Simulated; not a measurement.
## Single-point calculation of Mg$_{2}$Cd$_{3}$Te$_{5}$

The run: single-point calculation of Mg$_{2}$Cd$_{3}$Te$_{5}$ (R3m, 10 atoms in the cell). Method and program: DFT, revPBE, plane waves, PAW, no spin polarisation.

The structure was made by a generator, so it may or may not be a known phase.

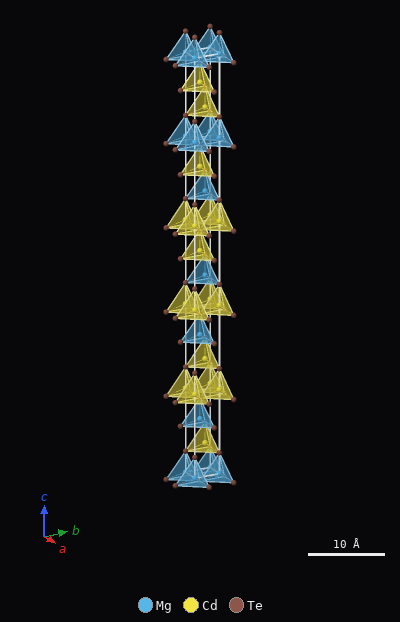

*The input geometry (polyhedral view of the cell 3 times as large as that of the calculation, set on its symmetry axes, seen slightly off an axis; polyhedra are completed across the faces of the cell). An atom can appear more than once, as a periodic image.*

### Input
```yaml
crystal:
  lattice:
    - [2.3271151823, 1.3435605936, 18.9387881988]
    - [-2.3271151823, 1.3435605936, 18.9387881988]
    - [0.0, -2.6871211372, 18.9387882024]
  atoms:
    - { symbol: Mg, position: [0.000128, 0.000128, 0.000128] }
    - { symbol: Mg, position: [0.200549, 0.200549, 0.200549] }
    - { symbol: Cd, position: [0.399471, 0.399471, 0.399471] }
    - { symbol: Cd, position: [0.800322, 0.800322, 0.800322] }
    - { symbol: Cd, position: [0.599818, 0.599818, 0.599818] }
    - { symbol: Te, position: [0.348989, 0.348989, 0.348989] }
    - { symbol: Te, position: [0.749971, 0.749971, 0.749971] }
    - { symbol: Te, position: [0.150883, 0.150883, 0.150883] }
    - { symbol: Te, position: [0.549398, 0.549398, 0.549398] }
    - { symbol: Te, position: [0.950471, 0.950471, 0.950471] }
kpoints:
  mp_grid: { grid: [6, 6, 6] }
hamiltonian:
  xc: revpbe
scf:
  occupations: { method: gaussian, width: 0.02 }
  initial_density: { chi_scale: 0.1 }
output:
  forces: true
  eigenvalues: true
  stress: true
```

Run as:
```bash
dft run input.yaml --threads 4 --pin off --max-ram 8192MiB --backend cpu --events-out ev --progress --plain --runs-dir out
```

### What the program printed
```
basis.fft_grid_basis auto: the FFT boxes are laid along the combinations [[1, 0, -1], [0, 1, -1], [0, 0, 1]] of the cell's own vectors, 4.654, 4.654 and 19.128 Å long. The dense box has 32×32×128 points. Along the cell's own vectors, as sized, it would have 128×128×128, 16.00 times as many. Of the 6 symmetry operations that the crystal satisfies within crystal.symmetry.tolerance (time reversal apart; of a slab, those that keep its plane) the dense box along the cell's own vectors carries 6, and the one as laid loses 4 of those. basis.fft_grid_basis: typed keeps the cell's own vectors: state it where this run's energies or levels are differenced outside the engine with another run's, or held beside a run that keeps those vectors.
Engine: dft, x86_64-unknown-linux-gnu
Pseudopotentials: kind: paw
Pseudopotential: Mg, paw, valence charge 10, recommended cutoff 420 eV (normal), Mg.paw
Pseudopotential: Cd, paw, valence charge 20, recommended cutoff 420 eV (normal), Cd.paw
Pseudopotential: Te, paw, valence charge 16, recommended cutoff 420 eV (normal), Te.paw
Functional definition: revPBE
  parameter kappa = 1.245
  parameter beta = 0.06672455060314922
  exchange = pbe_x(kappa = kappa, mu = beta*pi^2/3)
  correlation = pbe_c(beta = beta)
Crystal: 10 atoms, lattice volume = 355.286 Å³
Basis set: ecut = 420 eV, 6963 PW (Γ), FFT grids on a1−a3, a2−a3, a3, exchange–correlation on 64×64×256 points (8 copies of the dense FFT grid, shifted against one another)
Bands: 96, of which v1, the nominal top of the filled ones, is band 80 counted from 1 (79 counted from 0)
Symmetry: 6 space group operations
Space group: R3m (ITA 160), of the structure as read, at distance tolerance 7.1e-5 Å
k-points: 32 of 216 (time reversal used)
Non-local potential: Mg, projectors of the file, l = 0: 3, l = 1: 2, l = 2: 1
Non-local potential: Cd, projectors of the file, l = 0: 3, l = 1: 2, l = 2: 2, l = 3: 1
Non-local potential: Te, projectors of the file, l = 0: 2, l = 1: 2, l = 2: 2, l = 3: 2
PAW form: soft (Blöchl's): semilocal exchange-correlation on the pseudo side does not see the compensation charge
PAW frozen core: Mg, regenerated for the run's functional, and the local potential with it (the file was generated under x = pbe(κ = 0.804, μ = 0.2195149727645171), c = pbe(β = 0.06672455060314922))
PAW frozen core: Cd, regenerated for the run's functional, and the local potential with it (the file was generated under x = pbe(κ = 0.804, μ = 0.2195149727645171), c = pbe(β = 0.06672455060314922))
PAW frozen core: Te, regenerated for the run's functional, and the local potential with it (the file was generated under x = pbe(κ = 0.804, μ = 0.2195149727645171), c = pbe(β = 0.06672455060314922))
PAW one-centre angular grid: Mg, 110 points (default); XC on 64 Gauss nodes
PAW one-centre angular grid: Cd, 590 points (default); XC on 64 Gauss nodes
PAW one-centre angular grid: Te, 590 points (default); XC on 64 Gauss nodes
Initial density: superposition of atomic densities (chi_scale 0.1, normalization cell, long waves kept (reshape's long-wave potential 0.22 eV rms))
Initial wavefunctions: pseudopotential atomic-orbital guess
Functional: x = revpbe(κ = 1.245, μ = 0.2195149727645171), c = pbe(β = 0.06672455060314922)
SCF iter   1: F=—  HF=-63570.879950 eV  |F-HF|=—  |Δ(HF+E_count)|=         —  Δρ=2.59e-2  dr2=2.28e0  ethr=3.10e-3  ⟨swp⟩=6.9  Hψ=11664  notcnv=0  defer=40
preconditioner: auto → Resta (q_TF=auto, 2.389 Å⁻¹)  ε∞=3.6  [insulator: Δε(μ)=0.730 eV  Ē_g=10.247 eV  σ=0.020 eV  W_gap=1.00  n_scr=80 (ndim 8)  ℏωp=16.5 eV  f_vac=0.132  D(μ)=0.00/eV (n_scr^D=0)  ε∞_Penn≈3.6]
SCF iter   2: F=—  HF=-63570.506909 eV  |F-HF|=—  |Δ(HF+E_count)|=   3.73e-1  Δρ=1.21e-2  dr2=4.83e-1  ethr=1.42e-3  ⟨swp⟩=2.3  Hψ=4736  notcnv=0  defer=311
SCF iter   3: F=—  HF=-63570.530655 eV  |F-HF|=—  |Δ(HF+E_count)|=   2.37e-2  Δρ=4.11e-3  dr2=6.79e-2  ethr=3.02e-4  ⟨swp⟩=3.0  Hψ=5070  notcnv=0  defer=215
automatic band count: iteration 3 solves 93 bands in place of 96: the levels show a gap, and the empty bands left out lie too high to hold charge; the band table lists the bands solved (type scf.n_extra_bands for more)
SCF iter   4: F=—  HF=-63570.553345 eV  |F-HF|=—  |Δ(HF+E_count)|=   2.27e-2  Δρ=9.59e-4  dr2=4.53e-3  ethr=4.25e-5  ⟨swp⟩=3.2  Hψ=4883  notcnv=0  defer=210
SCF iter   5: F=—  HF=-63570.558559 eV  |F-HF|=—  |Δ(HF+E_count)|=   5.21e-3  Δρ=3.90e-4  dr2=1.00e-3  ethr=2.83e-6  ⟨swp⟩=2.0  Hψ=4727  notcnv=0  defer=211
SCF iter   6: F=—  HF=-63570.561087 eV  |F-HF|=—  |Δ(HF+E_count)|=   2.53e-3  Δρ=1.31e-4  dr2=1.06e-4  ethr=6.27e-7  ⟨swp⟩=2.0  Hψ=4090  notcnv=0  defer=211
SCF iter   7: F=—  HF=-63570.561388 eV  |F-HF|=—  |Δ(HF+E_count)|=   3.01e-4  Δρ=5.54e-5  dr2=1.91e-5  ethr=6.64e-8  ⟨swp⟩=2.0  Hψ=4989  notcnv=0  defer=211
SCF iter   8: F=—  HF=-63570.561638 eV  |F-HF|=—  |Δ(HF+E_count)|=   2.49e-4  Δρ=1.75e-5  dr2=2.46e-6  ethr=1.20e-8  ⟨swp⟩=2.0  Hψ=4955  notcnv=0  defer=211
SCF iter   9: F=—  HF=-63570.561645 eV  |F-HF|=—  |Δ(HF+E_count)|=   6.61e-6  Δρ=6.34e-6  dr2=2.96e-7  ethr=1.53e-9  ⟨swp⟩=2.0  Hψ=4898  notcnv=0  defer=211
SCF iter  10: F=-63570.561645 eV  HF=-63570.561645 eV  |F-HF|=6.96e-8  |Δ(HF+E_count)|=   5.37e-7  Δρ=2.69e-6  dr2=4.21e-8  ethr=6.25e-11  ⟨swp⟩=13.2  Hψ=14574  notcnv=0
SCF 1 converged in 10 iterations: F = -63570.561645 eV  dr2 = 4.21e-8
  greatest PAW one-centre occupation: 1.000 electrons in one spin orbital (limit 2), on the Cd atom at site 2 (counted from 0), in its partial waves of l = 0
```

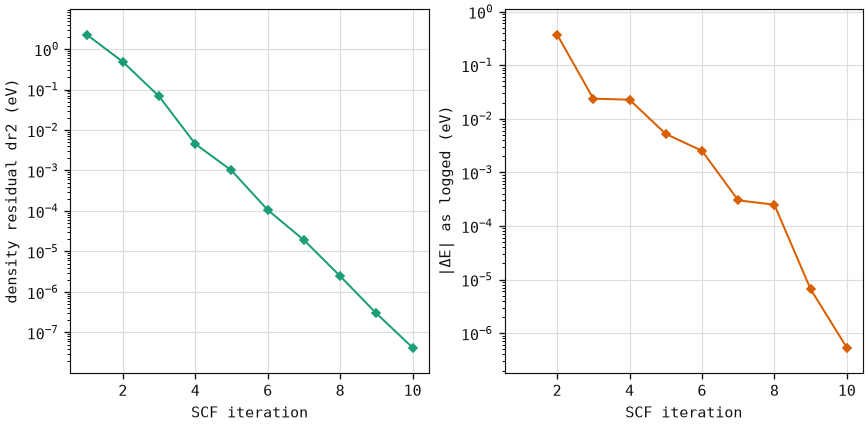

*Convergence of the self-consistent field: density residual dr2 and size of the energy change against the SCF iteration.*

The residual falls at every step.

```
SCF converged after 10 iterations
Free energy (F): -63570.561645 eV
Harris-Foulkes:  -63570.561645 eV  (|F-HF|=6.96e-8)
Internal energy: -63570.561645 eV  (E = F + TS)
E sigma→0 (E₀):  -63570.561645 eV
Fermi energy:    6.404377 eV
--- Per-component energies (eV) ---
  E_band       = -3797.213121
  E_kinetic    = 2564.885516
  E_local      = -24197.208426  (includes V_loc(G=0)·N_el)
  E_nonlocal   = -1264.046428
  E_hartree    = 11967.287069
  E_xc         = -1209.171681
  E_vxc        = -1256.947764  (∫ρ·V_xc dr)
  E_paw        = -36202.486255  (= ΣΔE_a)
  E_vpaw       = -3578.462282  (= ΣTr[D̂ρ^β])
  E_aug_tail   = -0.000880  (compensation charges beyond the density's cutoff)
  E_ewald      = -15229.403287
  E_core_change = -0.417273  (= ΣΔE_core)
  E_smearing   = -0.000000  (= −TS)
  E_closure    = -0.000000  (closes the sum)
  Σ components = -63570.561645   (vs F -63570.561645, Δ=0.00e0)
--- Forces (eV/Å), atoms counted from 1 ---
  atom   1  Mg    -0.00000000    -0.00000000    -0.00066853
  atom   2  Mg    -0.00000000    -0.00000000    -0.00093275
  atom   3  Cd    -0.00000000    -0.00000000    -0.00257401
  atom   4  Cd    -0.00000000     0.00000000     0.00059246
  atom   5  Cd    -0.00000000     0.00000000     0.00048400
  atom   6  Te     0.00000000    -0.00000000    -0.02752162
  atom   7  Te     0.00000000    -0.00000000    -0.00021255
  atom   8  Te     0.00000000     0.00000000     0.03081378
  atom   9  Te     0.00000000    -0.00000000    -0.02873923
  atom  10  Te     0.00000000     0.00000000     0.02879101
  max |Σ_I F_I| component: 3.25e-5 eV/Å
--- Stress (GPa, compression-positive) ---
        1.021378       0.000000      -0.000000
        0.000000       1.021378       0.000000
       -0.000000       0.000000       1.030682
  P = ⅓ Tr σ = 1.0245 GPa (10.245 kbar)
--- Band table (eV; the first three rows and the last of 32) ---
  k-point 0: bands = ["-96.0667", "-96.0653", "-96.0568", "-69.8788", "-69.8755", "-57.1309", "-57.1309", "-57.1303", "-57.1294", "-57.1294", "-57.1289", "-57.1209", "-57.1207", "-57.1207", "-36.4964", "-36.4935", "-36.4935", "-36.4931", "-36.4901", "-36.4901", "-29.9420", "-29.9400", "-29.9400", "-29.9343", "-29.9343", "-29.8687", "-29.8687", "-29.8662", "-29.8662", "-29.8406", "-29.8406", "-29.8380", "-29.8380", "-29.8371", "-29.8345", "-29.7661", "-29.7639", "-29.7534", "-29.7534", "-29.7511", "-29.7511", "-29.7299", "-29.7299", "-29.7274", "-29.7274", "-4.8181", "-4.6968", "-4.6572", "-4.4210", "-4.3689", "-2.1505", "-2.1505", "-2.1364", "-2.1364", "-2.1194", "-2.1194", "-2.0729", "-1.9533", "-1.9533", "-1.9524", "-1.9524", "-1.9407", "-1.9407", "-1.9308", "-1.8083", "2.2207", "2.3565", "3.7547", "4.1993", "5.0267", "5.0267", "5.0595", "5.0595", "5.4798", "5.4798", "5.6443", "5.6443", "5.7239", "5.8153", "5.8153", "6.9932", "7.8712", "7.9091", "8.4715", "8.6784", "10.7065", "10.7113", "10.7113", "10.8181", "11.0456", "11.0456", "11.0702", "11.0702"]
  k-point 1: bands = ["-96.0667", "-96.0653", "-96.0568", "-69.8788", "-69.8755", "-57.1309", "-57.1309", "-57.1303", "-57.1294", "-57.1294", "-57.1289", "-57.1209", "-57.1207", "-57.1207", "-36.4964", "-36.4935", "-36.4935", "-36.4931", "-36.4901", "-36.4901", "-29.9419", "-29.9400", "-29.9399", "-29.9343", "-29.9343", "-29.8687", "-29.8686", "-29.8662", "-29.8661", "-29.8406", "-29.8406", "-29.8380", "-29.8380", "-29.8370", "-29.8344", "-29.7660", "-29.7638", "-29.7535", "-29.7534", "-29.7511", "-29.7511", "-29.7299", "-29.7298", "-29.7275", "-29.7273", "-4.7378", "-4.6303", "-4.5848", "-4.3655", "-4.3174", "-2.1335", "-2.1184", "-2.1098", "-2.0998", "-2.0996", "-2.0932", "-2.0286", "-1.9679", "-1.9605", "-1.9527", "-1.9520", "-1.9466", "-1.9380", "-1.8860", "-1.7551", "2.2803", "2.4566", "3.4819", "3.8272", "4.2588", "4.4282", "4.5354", "4.7956", "4.8990", "4.9280", "5.0867", "5.2032", "5.4850", "5.5446", "5.6085", "8.0508", "8.4899", "8.7473", "9.2005", "9.3584", "9.8620", "10.3985", "10.5687", "10.7489", "10.8900", "11.1146", "11.1435", "11.1440"]
  k-point 2: bands = ["-96.0667", "-96.0653", "-96.0568", "-69.8788", "-69.8755", "-57.1309", "-57.1309", "-57.1303", "-57.1294", "-57.1294", "-57.1289", "-57.1209", "-57.1207", "-57.1207", "-36.4964", "-36.4935", "-36.4935", "-36.4931", "-36.4902", "-36.4901", "-29.9418", "-29.9401", "-29.9398", "-29.9343", "-29.9341", "-29.8688", "-29.8684", "-29.8662", "-29.8659", "-29.8407", "-29.8406", "-29.8381", "-29.8380", "-29.8369", "-29.8343", "-29.7659", "-29.7637", "-29.7536", "-29.7534", "-29.7513", "-29.7511", "-29.7300", "-29.7296", "-29.7275", "-29.7271", "-4.5789", "-4.4855", "-4.4455", "-4.2419", "-4.2122", "-2.1036", "-2.0898", "-2.0861", "-2.0633", "-2.0209", "-2.0181", "-1.9746", "-1.9660", "-1.9552", "-1.9461", "-1.9445", "-1.9305", "-1.8368", "-1.7690", "-1.6280", "2.1829", "2.3533", "2.5614", "2.9336", "3.1275", "3.7239", "3.8661", "4.4474", "4.5260", "4.5748", "4.8633", "4.9659", "5.0431", "5.0686", "5.3030", "8.2266", "8.7089", "8.8609", "9.0729", "9.1854", "9.4270", "10.0796", "10.4893", "11.1661", "11.1732", "11.2250", "11.6336", "11.7599"]
  k-point 31: bands = ["-96.0667", "-96.0653", "-96.0568", "-69.8788", "-69.8755", "-57.1309", "-57.1309", "-57.1303", "-57.1294", "-57.1294", "-57.1289", "-57.1209", "-57.1207", "-57.1207", "-36.4964", "-36.4935", "-36.4935", "-36.4931", "-36.4901", "-36.4901", "-29.9420", "-29.9399", "-29.9399", "-29.9343", "-29.9343", "-29.8687", "-29.8687", "-29.8662", "-29.8662", "-29.8406", "-29.8406", "-29.8380", "-29.8380", "-29.8371", "-29.8345", "-29.7661", "-29.7639", "-29.7534", "-29.7534", "-29.7511", "-29.7511", "-29.7299", "-29.7299", "-29.7274", "-29.7274", "-4.8027", "-4.7480", "-4.6060", "-4.4506", "-4.3546", "-2.1505", "-2.1505", "-2.1364", "-2.1364", "-2.1194", "-2.1194", "-2.0688", "-1.9533", "-1.9533", "-1.9524", "-1.9524", "-1.9430", "-1.9407", "-1.9407", "-1.7997", "2.0402", "2.7892", "3.1774", "4.9669", "5.0157", "5.0157", "5.0746", "5.0746", "5.1247", "5.4588", "5.4588", "5.6762", "5.6762", "5.8001", "5.8001", "7.4412", "7.5524", "7.9553", "8.4766", "8.6354", "10.6208", "10.7218", "10.8210", "10.8210", "10.8513", "10.8513", "11.0651", "11.0651"]
```

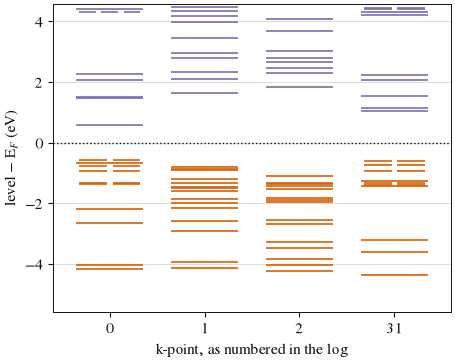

*Kohn–Sham levels near the Fermi level (dotted) at the few k-points that the log prints; levels within 0.02 eV of each other stand side by side.*

Among these points the highest filled and lowest empty levels are 1.18 eV apart, which is the gap on the mesh.

### Summary

| quantity | value |
| --- | --- |
| outcome | converged |
| space group (tolerance 0.01 Å) | R3m (160) |
| electrons treated | 160 |
| free energy | −63570.5616 eV |
| Fermi energy | 6.404 eV |
| gap on the k-point mesh | 1.18 eV |
| pressure | 1.02 GPa |
| largest force (length of the vector) | 0.031 eV/Å |
| hardware | 4 threads of Intel Xeon (Granite Rapids), 176 GiB of memory available, shared host |
| wall time | 13 s (CPU time 51 s) |
| peak memory | 1.4 GiB |

### Remarks

Settings chosen away from the usual ones: scf.initial_density.chi_scale set to 0.1; hamiltonian.xc set to revpbe (from pbe); basis.ecutwfc removed.
